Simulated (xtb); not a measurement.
# quartet ZnSH: levels of theory compared

We compute a comparison of 3 runs (GFN2-xTB, GFN0-xTB, GFN1-xTB) of quartet ZnSH. 

The calculation is run with xtb 6.7.1 later snapshot.

3 further runs of the same task are left out: 3 set aside as unsound or not needed.

## 1. Starting point

ZnSH has 3 atoms, charge 0, and is taken as a quartet. SMILES of the parent species: `[SH][Zn]`. The shape comes from GFN2-xTB, which is rough for such elements, and wasn't checked as a minimum. That shape belongs to the parent species and isn't relaxed for this state.

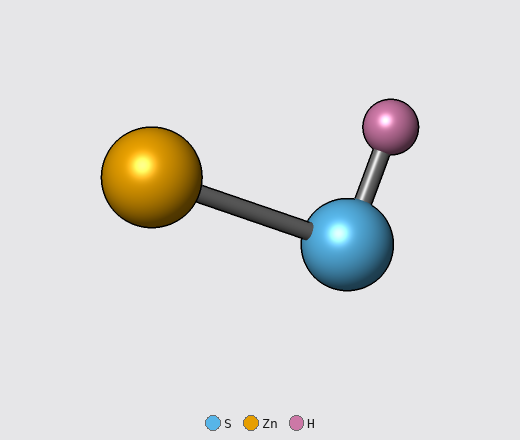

The structure, seen from a chosen angle (sulfur blue, zinc amber, hydrogen pink).

## 2. Energy and gradient at GFN2-xTB (run 1)

File .CHRG:

```
0
```

File .UHF:

```
3
```

File in.coord:

```
$coord angs
    -0.6439100     0.5438800    -0.3061700  S
     1.4685100     0.2050300     0.8317000  Zn
    -0.8246000    -0.7489100    -0.5255300  H
$end
```

Command:

```bash
$ xtb in.coord --json --grad -P 1 | tee run.log
```

Log:

```text
* xtb version 6.7.1
[...]
          :  # basis functions                  15          :
[...]
          :  # electrons                         9          :
[...]
          :  Hamiltonian                  GFN2-xTB          :
[...]
          :  net charge                          0          :
          :  unpaired electrons                  3          :
[...]
   *** convergence criteria satisfied after 24 iterations ***
[...]
         ::                     SUMMARY                     ::
         :::::::::::::::::::::::::::::::::::::::::::::::::::::
         :: total energy              -4.035987988627 Eh    ::
         :: gradient norm              0.166501251191 Eh/a0 ::
         :: HOMO-LUMO gap              0.421126899110 eV    ::
         ::.................................................::
         :: SCC energy                -4.046725026478 Eh    ::
         :: -> isotropic ES            0.023213271812 Eh    ::
         :: -> anisotropic ES         -0.000181176962 Eh    ::
         :: -> anisotropic XC          0.006557403423 Eh    ::
         :: -> dispersion             -0.001625450758 Eh    ::
         :: repulsion energy           0.010737037851 Eh    ::
         :: add. restraining           0.000000000000 Eh    ::
         :: total charge              -0.000000000000 e     ::
         :::::::::::::::::::::::::::::::::::::::::::::::::::::
[...]
         6        0.9997           -0.1435584              -3.9064 (HOMO)
         7        0.0003           -0.1280823              -3.4853 (LUMO)
[...]
          | TOTAL ENERGY               -4.035987988627 Eh   |
          | GRADIENT NORM               0.166501251191 Eh/α |
          | HOMO-LUMO GAP               0.421126899110 eV   |
           -------------------------------------------------
[...]
```

Standard error:

```text
normal termination of xtb
```

It took 0.017 s on 1 thread of Arm Neoverse V2, shared host.

## 3. Energy and gradient at GFN0-xTB (run 2)

in.coord is that of step 2.

Command:

```bash
$ xtb in.coord --grad --gfn 0 -u 3 > out.txt
```

Log:

```text
* xtb version 6.7.1
[...]
          :  # basis functions                  16          :
[...]
          :  # electrons                         9          :
[...]
 Zeroth order Hamiltonian       ...        0 min,  0.000 sec ( 25.467%)
[...]
         ::                     SUMMARY                     ::
         :::::::::::::::::::::::::::::::::::::::::::::::::::::
         :: total energy              -4.382977591739 Eh    ::
         :: gradient norm              0.167693390270 Eh/a0 ::
         :: HOMO-LUMO gap              1.462785346866 eV    ::
         ::.................................................::
         :: H0 energy                 -4.364758702208 Eh    ::
         :: repulsion energy           0.012314868368 Eh    ::
         :: electrostat energy        -0.030057138314 Eh    ::
         :: -> Gsolv                   0.000000000000 Eh    ::
         ::    -> Gsasa                0.000000000000 Eh    ::
         ::    -> Gshift               0.000000000000 Eh    ::
         :: dispersion energy         -0.000476619585 Eh    ::
         :: short-range corr.          0.000000000000 Eh    ::
         :: add. restraining           0.000000000000 Eh    ::
         :: total charge              -0.000000000000 e     ::
         :::::::::::::::::::::::::::::::::::::::::::::::::::::
[...]
         6        1.0000           -0.1760218              -4.7898 (HOMO)
         7                         -0.1222655              -3.3270 (LUMO)
[...]
          | TOTAL ENERGY               -4.382977591739 Eh   |
          | GRADIENT NORM               0.167693390270 Eh/α |
          | HOMO-LUMO GAP               1.462785346866 eV   |
           -------------------------------------------------
[...]
```

Standard error:

```text
normal termination of xtb
```

Wall time 0.017 s (1 thread of Arm Neoverse V2, shared host).

## 4. Energy and gradient at GFN1-xTB (run 3)

.CHRG is that of step 2.

.UHF is that of step 2.

File mol.xyz:

```xyz
3

S     -0.64391000     0.54388000    -0.30617000
Zn     1.46851000     0.20503000     0.83170000
H     -0.82460000    -0.74891000    -0.52553000
```

Command:

```bash
$ xtb --gfn 1 --json --grad -- mol.xyz > out.txt 2> xtb.err
```

Log:

```text
* xtb version 6.7.1
[...]
          :  # basis functions                  16          :
[...]
          :  # electrons                         9          :
[...]
          :  Hamiltonian                  GFN1-xTB          :
[...]
          :  net charge                          0          :
          :  unpaired electrons                  3          :
[...]
   *** convergence criteria satisfied after 18 iterations ***
[...]
         ::                     SUMMARY                     ::
         :::::::::::::::::::::::::::::::::::::::::::::::::::::
         :: total energy              -4.762707489620 Eh    ::
         :: gradient norm              0.034110019813 Eh/a0 ::
         :: HOMO-LUMO gap              0.071057254489 eV    ::
         ::.................................................::
         :: SCC energy                -4.773752112786 Eh    ::
         :: -> electrostatic           0.000171766008 Eh    ::
         :: repulsion energy           0.011765046740 Eh    ::
         :: dispersion energy         -0.000720423575 Eh    ::
         :: halogen bond corr.         0.000000000000 Eh    ::
         :: add. restraining           0.000000000000 Eh    ::
         :: total charge              -0.000000000000 e     ::
         :::::::::::::::::::::::::::::::::::::::::::::::::::::
[...]
         6        0.7981           -0.1601979              -4.3592 (HOMO)
         7        0.2019           -0.1575866              -4.2882 (LUMO)
[...]
          | TOTAL ENERGY               -4.762707489620 Eh   |
          | GRADIENT NORM               0.034110019813 Eh/α |
          | HOMO-LUMO GAP               0.071057254489 eV   |
           -------------------------------------------------
[...]
```

Standard error:

```text
normal termination of xtb
```

It took 0.013 s on 1 thread of Arm Neoverse V2, shared host.

## 5. The series

| run | level | energy (Eh) | dipole moment (D) | HOMO energy (eV) | LUMO energy (eV) | wall time |
| --- | --- | --- | --- | --- | --- | --- |
| 1 | GFN2-xTB | -4.035988 | 2.80 | -3.91 | -3.49 | 0.017 s |
| 2 | GFN0-xTB | -4.382978 | 5.12 | -4.79 | -3.33 | 0.017 s |
| 3 | GFN1-xTB | -4.762707 | 0.86 | -4.36 | -4.29 | 0.013 s |

## 6. Outcome

| quantity | value |
| --- | --- |
| run 3: total energy | -4.76271 Eh |
| run 3: dipole moment | 0.86 D |
| run 3: HOMO energy (partly filled) | -4.36 eV |
| run 3: LUMO energy | -4.29 eV |
| run 3: dispersion energy | -1.89 kJ/mol |
| run 3: largest force on an atom | 1.371 eV/Å |

The dipole moment (its size) runs from 0.86 D (GFN1-xTB) to 5.12 D (GFN0-xTB). The two dipoles point in opposite directions. Force-field and semi-empirical energies have zeros of their own, so their totals don't compare. All runs together took 0.047 s, the longest 0.017 s.
